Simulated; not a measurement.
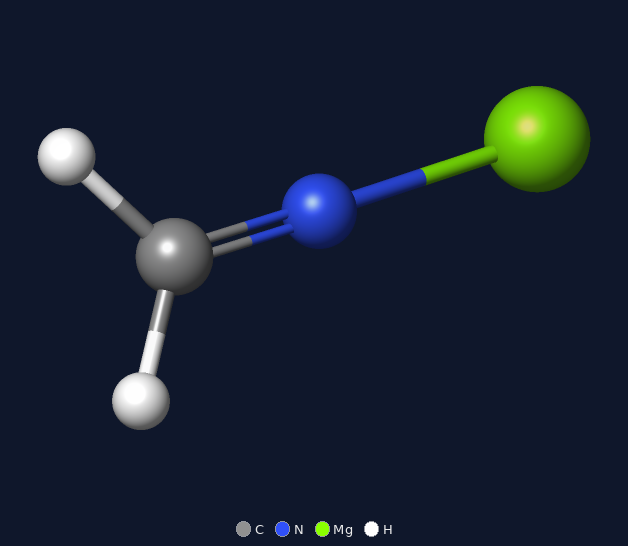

The species is neutral and a spin doublet. The computed structure is the end point of a PBE0-D4/def2-TZVP optimisation. No frequency run is at hand to confirm it as a minimum. Method: UKS PBE0-D4/def2-TZVP.

Estimate the dipole moment.

Answer. 1.06 D.

What is the ⟨S²⟩ of the determinant?

Answer. 0.752.

Cost: the PBE0-D4/def2-TZVP relaxation behind this (5 atoms in its input) took 43 s on 2 threads of Arm Neoverse V2. The host was shared, so the time is rough. The program was a development build.
